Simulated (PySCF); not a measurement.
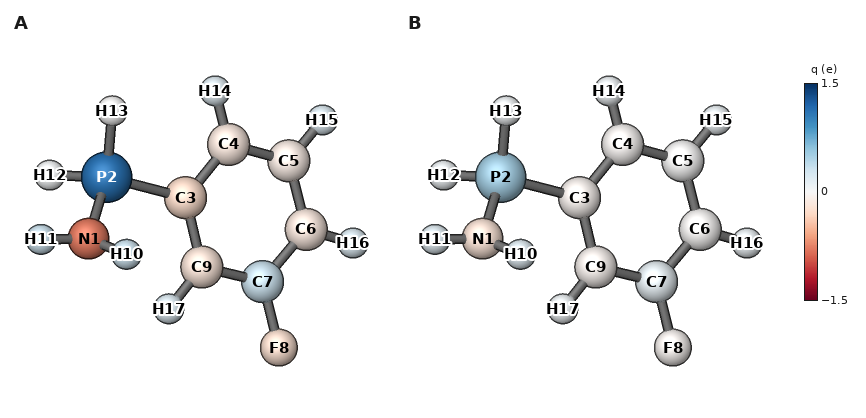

Atomic charges of one calculation by 2 schemes, on one colour scale. The species has charge +1 and is a spin singlet. Computed geometry: GFN2-xTB optimisation. No frequency run is at hand to confirm it as a minimum. Computed with PBE0/pcSseg-1 (PySCF 2.14.0).

Question: The schemes are Hirshfeld, IAO. Which panel shows which?

Answer: A IAO, B Hirshfeld.

List the charges (e), one line for each set of equivalent atoms.

| atom | IAO | Hirshfeld |
| --- | --- | --- |
| N1 | −0.77 | −0.20 |
| P2 | 1.12 | 0.51 |
| C3 | −0.27 | −0.05 |
| C4 | −0.14 | −0.03 |
| C5 | −0.12 | −0.01 |
| C6 | −0.14 | −0.01 |
| C7 | 0.33 | 0.12 |
| F8 | −0.23 | −0.05 |
| C9 | −0.18 | −0.05 |
| H10 | 0.31 | 0.17 |
| H11 | 0.32 | 0.17 |
| H12 | 0.03 | 0.07 |
| H13 | 0.00 | 0.05 |
| H14 | 0.17 | 0.07 |
| H15 | 0.19 | 0.08 |
| H16 | 0.20 | 0.09 |
| H17 | 0.19 | 0.07 |

The geometry is semi-empirical. Around P such bond lengths and angles can be off by a tenth of an ångström or more and by several degrees, and values that hang on the shape move with them.

Cost: the PBE0/pcSseg-1 NMR shielding run behind this (17 atoms in its input) took 26 s (wall time) on one thread of Arm Neoverse V2, with a peak memory of 0.92 GiB. The host was shared, so the time is rough.
